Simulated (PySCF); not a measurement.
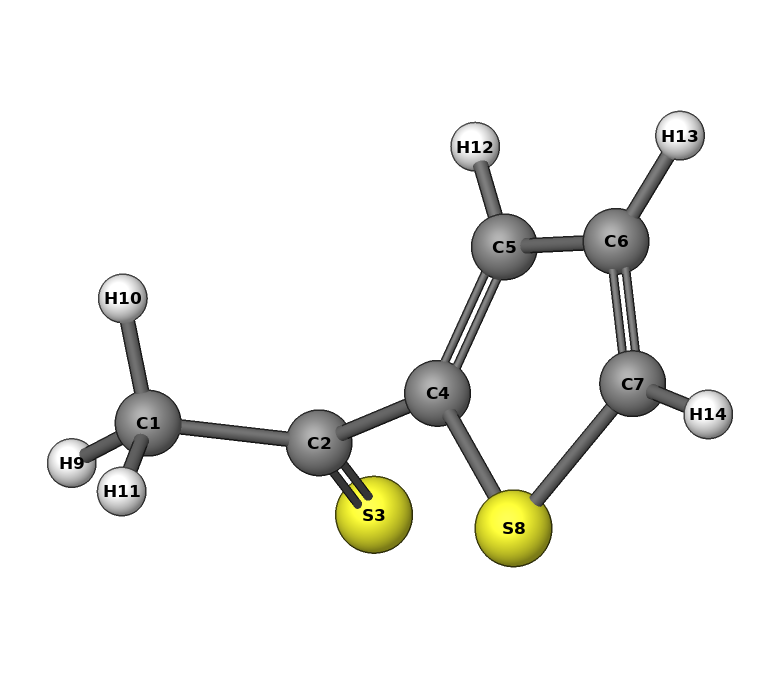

The questions are on isotropic NMR shieldings of the C atoms. Geometry: an image of a reaction path computed with GFN2-xTB, not a minimum. Properties computed with GIAO PBE0/pcSseg-1 NMR shielding, non-relativistic, gas phase (PySCF 2.14.0).

List the isotropic NMR shieldings of the C atoms.

| atom | σ (ppm) |
| --- | --- |
| C1 | 134.8 |
| C2 | −87.6 |
| C4 | 27.1 |
| C5 | 60.1 |
| C6 | 57.0 |
| C7 | 54.3 |

The PBE0/pcSseg-1 NMR shielding run behind this (14 atoms in its input) needed 24 s on one thread of AMD EPYC 7R43, with a peak memory of 0.82 GiB. The host was shared with other jobs.
